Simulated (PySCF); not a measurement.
Excited-state calculation, with input and output: C₄H₆GeS₂

The run: excited-state calculation of C₄H₆GeS₂. Method and program: TDDFT PBE0/def2-SVPD, vertical, gas phase, core orbitals frozen in the response (PySCF 2.14.0).

The geometry comes from this level: GFN2-xTB.

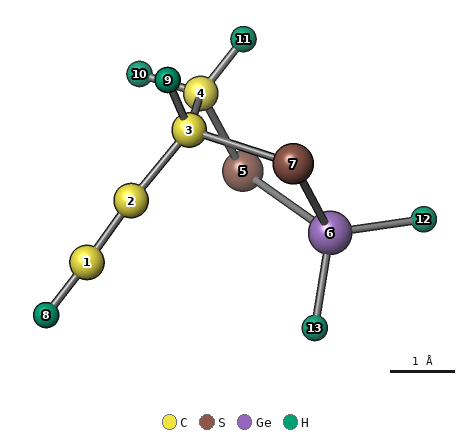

*The input geometry (ball-and-stick view, seen at a tilt; atoms are numbered from 1 in the order of the input). Sticks mark near contacts.*

Bond lengths as drawn: C–C 1.20 to 1.52 Å, C–H 1.05 to 1.09 Å, C–S 1.84 to 1.86 Å, Ge–H 1.52 Å and Ge–S 2.22 Å.

## The input
```
{"job": {"kind": "uv", "xc": "PBE0", "basis": "def2-SVPD", "nstates": 6, "ntriplets": 2}, "charge": 0, "multiplicity": 1}
C      2.249656    -1.175510     0.042754
C      1.512818    -0.300541    -0.312071
C      0.543741     0.689466    -0.708009
C     -0.048023     1.424961     0.483987
S     -0.913187     0.306260     1.655014
Ge    -1.770825    -1.007256     0.083125
S     -0.802339    -0.118990    -1.700421
H      2.929732    -1.916696     0.340521
H      0.992243     1.412059    -1.396488
H      0.745541     1.893737     1.066402
H     -0.754124     2.185544     0.150529
H     -3.281937    -0.929496    -0.049984
H     -1.407684    -2.463052     0.326913
```

The first line tells a small driver script what to run in PySCF; the rest is the geometry in Å.

Launch command:
```bash
OMP_NUM_THREADS=1 python <driver script> task.json out
```

## The program's output
```
coarse grid: 55600 points
cycle   1  E = -3028.0051311003  dE =  3.085e-01  |g| = 5.192e-01  |ddm| = 8.926e+00
cycle   2  E = -3027.9912925872  dE =  1.384e-02  |g| = 6.033e-01  |ddm| = 2.229e+00
cycle   3  E = -3028.0562731660  dE = -6.498e-02  |g| = 9.407e-02  |ddm| = 1.073e+00
cycle   4  E = -3028.0577657489  dE = -1.493e-03  |g| = 5.859e-02  |ddm| = 2.260e-01
cycle   5  E = -3028.0585842606  dE = -8.185e-04  |g| = 1.292e-02  |ddm| = 1.198e-01
cycle   6  E = -3028.0586297688  dE = -4.551e-05  |g| = 2.410e-03  |ddm| = 3.274e-02
cycle   7  E = -3028.0586314735  dE = -1.705e-06  |g| = 5.032e-04  |ddm| = 8.709e-03
final grid: 113600 points
cycle   8  E = -3028.0586303061  dE = -4.694e-08  |g| = 5.454e-04  |ddm| = 1.063e-02
cycle   9  E = -3028.0586302518  dE =  5.435e-08  |g| = 7.115e-04  |ddm| = 3.446e-03
cycle  10  E = -3028.0586303900  dE = -1.382e-07  |g| = 1.655e-04  |ddm| = 1.818e-03
cycle  11  E = -3028.0586303970  dE = -6.983e-09  |g| = 2.942e-05  |ddm| = 3.287e-04
cycle  12  E = -3028.0586303972  dE = -2.065e-10  |g| = 5.892e-06  |ddm| = 5.732e-05
```

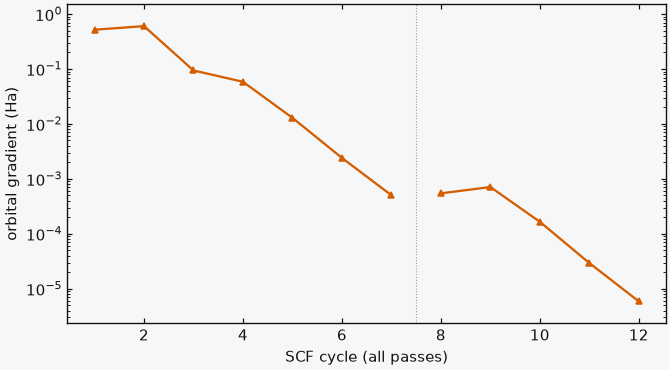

*Convergence of the self-consistent field: orbital gradient against the SCF cycle. The dotted line marks the change from a coarse to the final integration grid.*

The first 7 cycles use a coarse grid, the final grid takes over at cycle 8, and the field converges after 12 cycles in all.

```
converged SCF energy = -3028.0586303972

Static polarisability (au): isotropic 111.064, principal 105.631 108.060 119.500

Singlet excitations
state   eV       nm        f      main configurations
  1   4.8860    253.8   0.00141   H->L 0.94
  2   4.9687    249.5   0.00231   H-1->L 0.95
  3   5.3939    229.9   0.00084   H->L+1 0.92
  4   5.5481    223.5   0.02285   H-1->L+1 0.96
  5   5.9262    209.2   0.01298   H->L+2 0.82
  6   6.0652    204.4   0.00678   H-1->L+2 0.48, H-1->L+3 0.16, H-2->L 0.10

Triplet excitations (Tamm-Dancoff, eV): 4.4727 4.5729
```

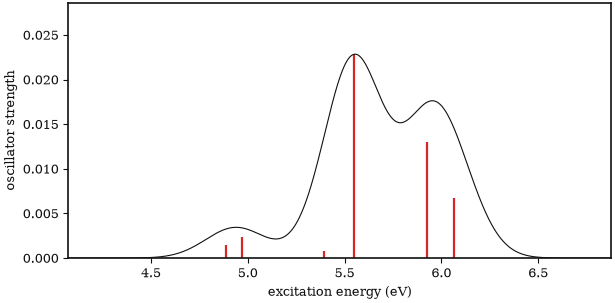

*Computed excitations as sticks (degenerate states added up, dark ones marked on the axis), with a Gaussian envelope of 0.35 eV full width at half maximum, scaled to the tallest.*

Of the 6 states the lowest lies at 4.89 eV (f = 0.001); the strongest line is at 5.55 eV, or 223 nm (f = 0.023).

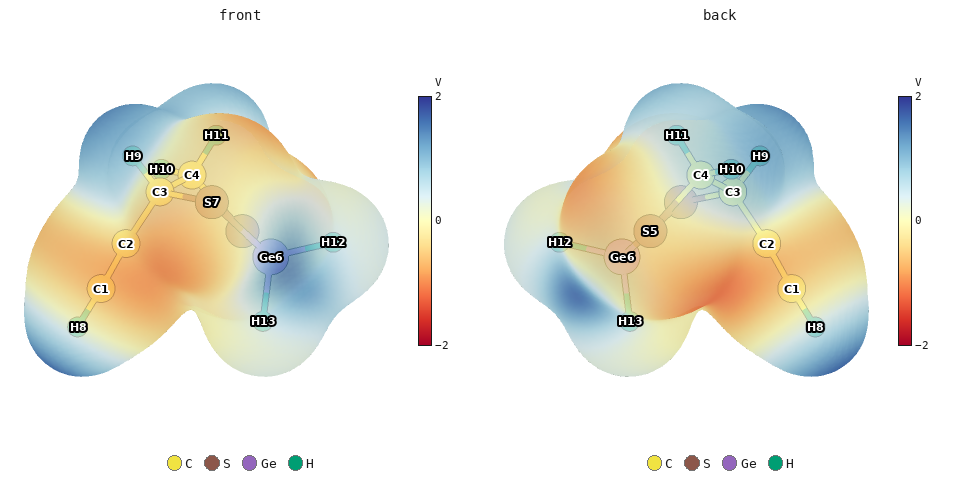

*The molecular electrostatic potential painted on the density surface at 0.002 e/bohr³, seen at a tilt and from behind; the colour scale runs from red (negative) to blue (positive).*

Its dipole moment is 0.79 D.

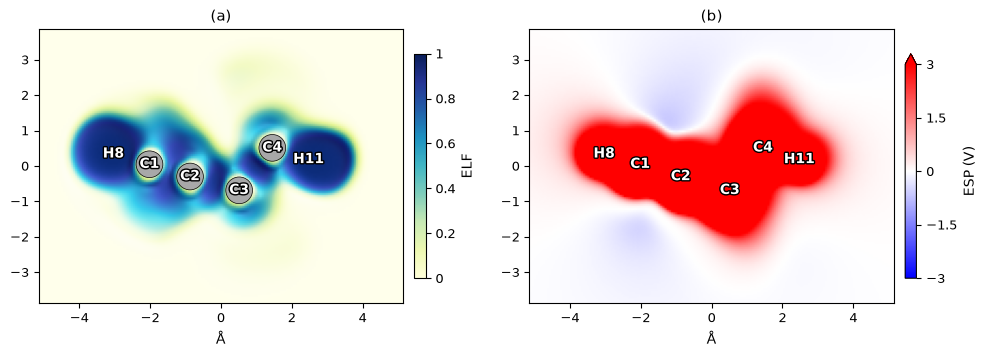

*(a) ELF; (b) electrostatic potential on the plane of atoms C3, C4 and H11. Grey discs, where drawn, cover atomic cores.*

C–C (1.20 Å): the ELF peaks at about 0.80 between the atoms; a double or triple bond.

## Key numbers

- outcome: converged
- total energy: −3028.058630 hartree
- HOMO: −6.98 eV
- LUMO: −0.73 eV
- dipole moment: 0.79 D
- mean polarisability: 111.06 a.u.
- lowest singlet excitation: 4.89 eV
- hardware: 1 CPU thread, shared host
- wall time: 75 s
- peak memory: 0.96 GiB

## Notes

Spin–orbit coupling is left out, which matters for the heavy atoms.

Hardware: one thread of Arm Neoverse N1. The machine was shared with other jobs.
